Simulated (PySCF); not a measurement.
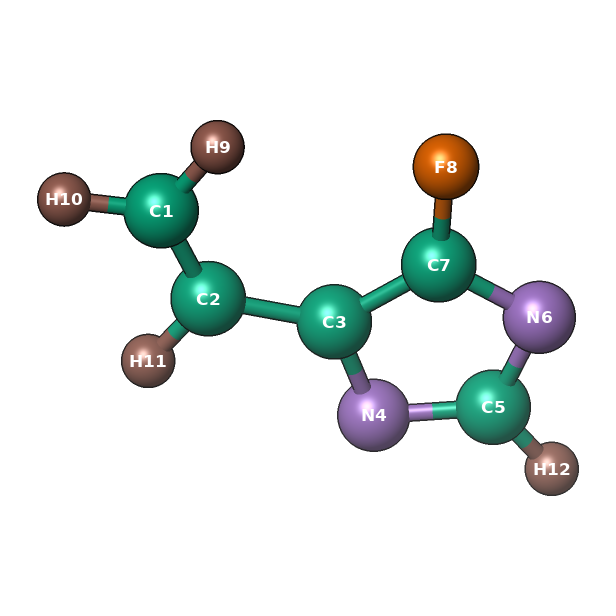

Charge −1, singlet. Computed geometry: GFN2-xTB optimisation. No frequency run is at hand to confirm it as a minimum. Level of theory: B3LYP/pcJ-1 indirect spin-spin coupling, non-relativistic, gas phase (PySCF 2.14.0). Isotopes: 13C, 19F, 1H, 15N.

Give the spin–spin coupling constants of these pairs, with the number of bonds between them: C5/N6, N6/C7, N4/N6, N6/H12, C5/F8.

```tsv
pair	bonds apart	J (Hz)
C5, N6	1	0.9
N6, C7	1	−7.7
N4, N6	2	−1.3
N6, H12	2	−15.6
C5, F8	3	29.9
```

Density functionals are unreliable for couplings to fluorine, so those rows may be far off.

The B3LYP/pcJ-1 indirect spin-spin coupling run behind this (12 atoms in its input) took 50 s of wall time on one thread of Arm Neoverse V2, with a peak memory of 0.99 GiB. The host was shared, so the time is rough.
